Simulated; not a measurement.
# Which axis? Three views of TiO₂

TiO₂ (space group P3̄m1, No. 164), with a = 2.974 Å and c = 4.760 Å. This is the relaxed structure, by r²SCAN.

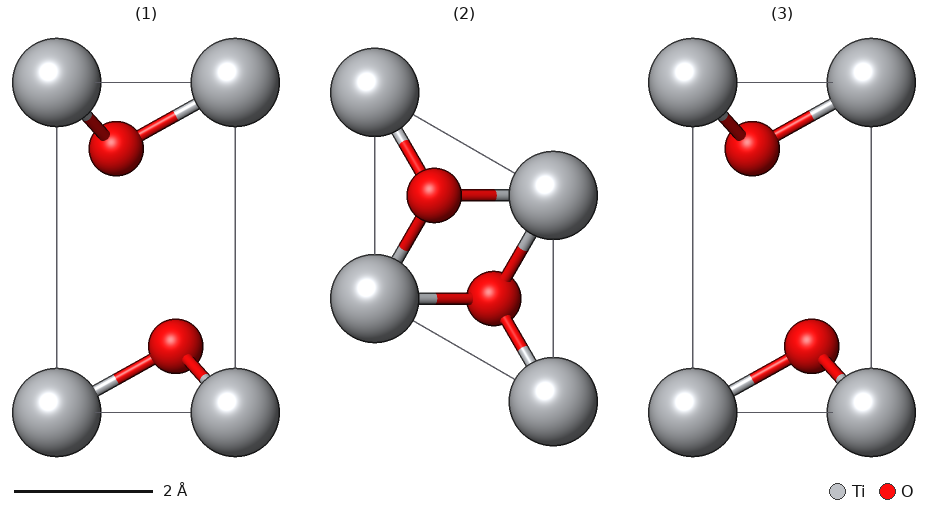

## Exercises

1. Which panel looks down c?

## Answers

1. Panel (2). Down c the outline of a hexagonal cell is a rhombus with angles of 60° and 120°, 2.97 Å on a side. The other two show rectangles of 2.58 by 4.76 Å, since a and b make an angle of 120° and so one of them is seen foreshortened.

Atoms that lie behind one another merge in such a view: the 10 balls drawn show at 6 places down a, 6 places down b and 6 places down c.

This arrangement was built for the calculation; it isn't taken from a measured crystal.

Measured cost: 4.8 s on 4 threads of Arm Neoverse V2, shared host (cell relaxation, r2SCAN, TiO2, 3 atoms, k-mesh 9×9×4, cutoff 500 eV).
